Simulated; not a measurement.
Ge2H6ClF: several calculations on one system

## 1. Relaxation

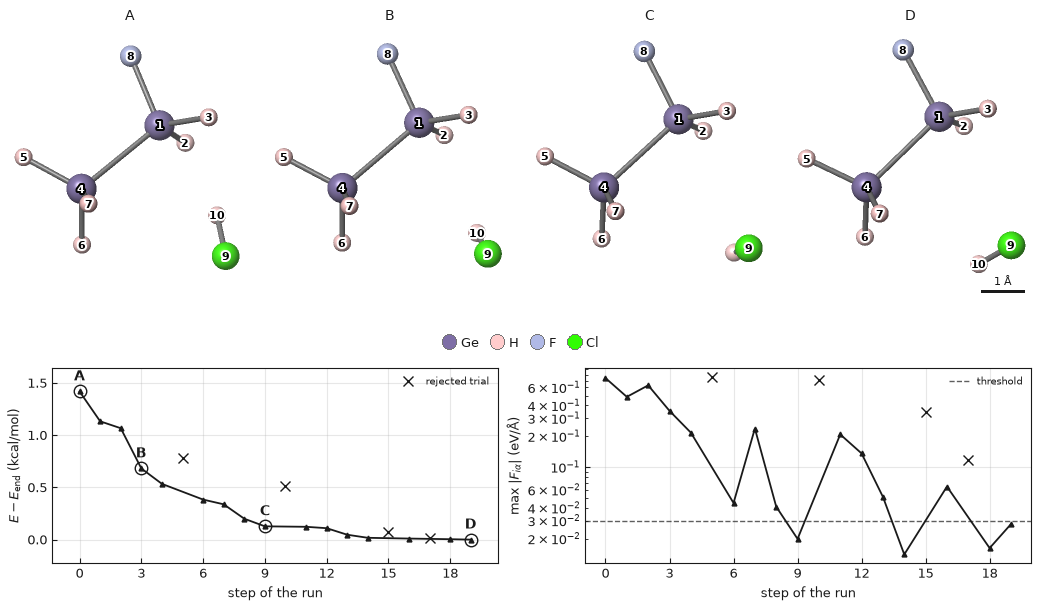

Frames of a relaxation of Ge2H6ClF, marked on the history of the run. A ball-and-stick model, seen at a tilt.

The run was meant to prepare an end point of a later path (reaction) calculation, from a guessed geometry; whether the relaxed structure still is that end point isn't judged here.

Computed with an electronic-structure code, RKS PBE-D4/def2-SVP.

The input:
```yaml
crystal:
  periodic: [false, false, false]
  atoms:
    - { symbol: Ge, position_ang: [-0.089737, -0.04959, -0.040321] }
    - { symbol: H, position_ang: [-0.07726, -0.09487, 1.515511] }
    - { symbol: H, position_ang: [1.354722, -0.251146, -0.569799] }
    - { symbol: Ge, position_ang: [-1.278306, 1.9055, -0.904898] }
    - { symbol: H, position_ang: [-2.66163, 1.450849, -1.436591] }
    - { symbol: H, position_ang: [-1.476732, 2.954645, 0.216043] }
    - { symbol: H, position_ang: [-0.464426, 2.530065, -2.067236] }
    - { symbol: F, position_ang: [-0.987216, -1.499017, -0.511097] }
    - { symbol: Cl, position_ang: [1.550634, 2.471963, 1.589598] }
    - { symbol: H, position_ang: [0.878952, 1.4092, 2.056089] }
basis:
  gaussian: { orbitals: def2-SVP }
hamiltonian:
  xc: pbe
  dispersion: d4
relax:
  f_tol: 0.03
  max_steps: 50
```

Launched with:
```bash
dft run input.yaml --threads 4 --pin off --max-ram 5120MiB --backend cpu --events-out ev --progress --plain --runs-dir out
```

> What happens along the run?

The largest move after the best rigid fit is that of H10, 1.24 Å. By element the largest moves are H 1.24 Å, Cl 0.39 Å, F 0.28 Å, Ge 0.20 Å. Some distances before and after: Cl9–H10 1.341 → 1.299 Å, Ge1–F8 1.769 → 1.773 Å. Among the angles between lasting bonds that change: Ge4–Ge1–F8 108.3° → 105.8°, H2–Ge1–H3 109.3° → 111.6°. Over 15 accepted moves (19 points after the start) the energy falls by 1.42 kcal/mol. Largest force component: 0.74 eV/Å at the start, 0.028 eV/Å at the end. The line search rejected the trial steps at points 5, 10, 15, 17 of the run, counted from 0. The forces were under the threshold at step 9 (counted from 0), but the run went on from there. From step 0 to 3: H10 moves most (0.42 Å), energy −0.74 kcal/mol. From step 3 to 9: H10 moves most (0.46 Å), energy −0.55 kcal/mol. From step 9 to 19: H10 moves most (0.50 Å), energy −0.13 kcal/mol.

```
step  E − E(0), kcal/mol  largest force component, eV/Å      note
   0                0.00                         0.7405          
   1               -0.29                         0.4850          
   2               -0.35                         0.6287          
   3               -0.74                         0.3540          
   4               -0.88                         0.2167          
   5               -0.64                         0.7645  rejected
   6               -1.04                         0.0445          
   7               -1.08                         0.2377          
   8               -1.22                         0.0409          
   9               -1.29                         0.0198          
  10               -0.91                         0.7092  rejected
  11               -1.30                         0.2082          
  12               -1.31                         0.1358          
  13               -1.37                         0.0510          
  14               -1.40                         0.0140          
  15               -1.34                         0.3455  rejected
  16               -1.41                         0.0644          
  17               -1.41                         0.1166  rejected
  18               -1.41                         0.0161          
  19               -1.42                         0.0277
```

## 2. Relaxation

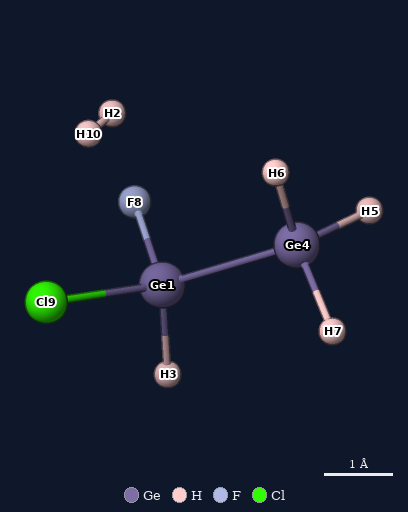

Starting structure of Ge$_{2}$H$_{6}$ClF. The picture is a ball-and-stick view, seen at a tilt.

The run was meant to prepare an end point of a later path (reaction) calculation, from a guessed geometry; whether the relaxed structure still is that end point isn't judged here.

Level of theory: RKS PBE-D4/def2-SVP.

Input
```yaml
crystal:
  periodic: [false, false, false]
  atoms:
    - { symbol: Ge, position_ang: [0.490931, 0.362012, -0.397851] }
    - { symbol: H, position_ang: [-0.638163, 0.477856, 2.116364] }
    - { symbol: H, position_ang: [1.266986, -0.172232, -1.637084] }
    - { symbol: Ge, position_ang: [-1.26005, 2.002963, -0.864676] }
    - { symbol: H, position_ang: [-2.473317, 1.259487, -1.472008] }
    - { symbol: H, position_ang: [-1.673764, 2.750333, 0.41813] }
    - { symbol: H, position_ang: [-0.712823, 3.013314, -1.903596] }
    - { symbol: F, position_ang: [-0.150996, -1.075932, 0.387711] }
    - { symbol: Cl, position_ang: [2.031044, 1.250069, 0.912881] }
    - { symbol: H, position_ang: [-0.130847, 0.95973, 2.287429] }
basis:
  gaussian: { orbitals: def2-SVP }
hamiltonian:
  xc: pbe
  dispersion: d4
relax:
  f_tol: 0.03
  max_steps: 50
```

Launched with:
```bash
dft run input.yaml --threads 4 --pin off --max-ram 5120MiB --backend cpu --events-out ev --progress --plain --runs-dir out
```

Where does the relaxation end?

The largest move after the best rigid fit is that of H10, 1.91 Å. Largest moves by element: H 1.91 Å, Cl 1.36 Å, F 1.07 Å, Ge 0.40 Å. Some distances before and after: H2–H10 0.720 → 0.770 Å, Ge1–Cl9 2.209 → 2.179 Å, Ge1–F8 1.760 → 1.770 Å, Ge1–Ge4 2.445 → 2.439 Å. Bond angles that change, for instance: H3–Ge1–Ge4 115.8° → 120.8°, Ge4–Ge1–F8 111.9° → 108.3°, Ge1–Ge4–H6 111.0° → 107.9°. The energy falls by 0.222 eV in 31 accepted moves (37 points after the start). The largest force component goes from 1.4 to 0.0088 eV/Å. The line search rejected the trial steps at points 4, 10, 16, 17, 24, 27 of the run, counted from 0. The forces were under the threshold at step 33 (counted from 0), but the run went on from there. The run took 18 s on 4 threads of AMD EPYC 9R45 96-Core Processor (Zen 5), on a shared host, peak memory 0.22 GiB.

Final geometry:

```xyz
10

Ge    0.8333    0.4902   -0.5675
H    -1.3026    0.1132    2.0912
H     1.1156   -0.5237   -1.7104
Ge   -1.0270    2.0596   -0.7232
H    -2.3636    1.2865   -0.8214
H    -1.0013    2.9537    0.5355
H    -0.8150    2.9165   -1.9955
F     0.6048   -0.4993    0.8816
Cl    2.6583    1.6311   -0.2290
H    -1.9534    0.3998    2.3859
```

The end point in the same view:

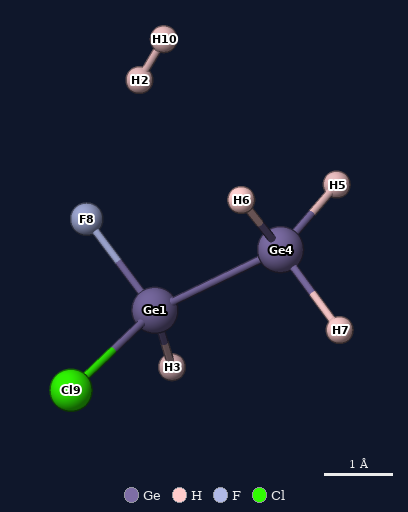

Limits of the set-up: the start holds two separate molecules, 2.4 Å apart at their closest, whose relative position is a soft coordinate.

## 3. Path

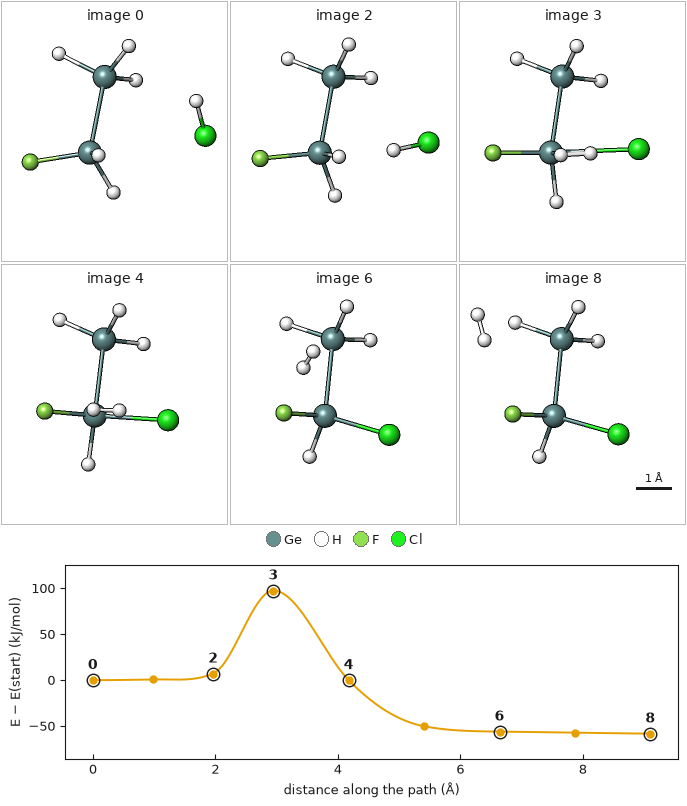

A search for the minimum-energy path of Ge₂H₆ClF, made up at the start of Ge₂H₅F and HCl by the nudged elastic band. Images are numbered from 0 (start) to 8 (end). The picture is a ball-and-stick view, seen at a tilt.

Level of theory: RKS PBE-D4/def2-SVP. Run with 7 movable images; climbing image; force threshold 0.05 eV/Å; iteration limit 60; starting path through a guess of the saddle point.

Question: Read off the barrier and say what moves.

Answer: The energy climbs by 97.6 kJ/mol to image 3 and then falls by 155.8 kJ/mol, so the end point sits at −58.3 kJ/mol. Breaking: Cl–H (1.30 → 5.44 Å), Ge–H (1.55 → 3.43 Å). Forming: Cl–Ge (3.44 → 2.18 Å), H–H (3.29 → 0.77 Å). The band converged in 31 iterations. The largest component of the band force went from 32 to 0.046 eV/Å. The climbing image converged on the top of the path. Its vibrational analysis gives one imaginary mode (681i cm⁻¹), as a transition state must have.

Limits of the set-up: the start holds two separate molecules, 2.8 Å apart at their closest, whose relative position is a soft coordinate.

The run took 97 s on 4 threads of AMD EPYC 9R45 96-Core Processor (Zen 5), on a shared host, peak memory 0.23 GiB.
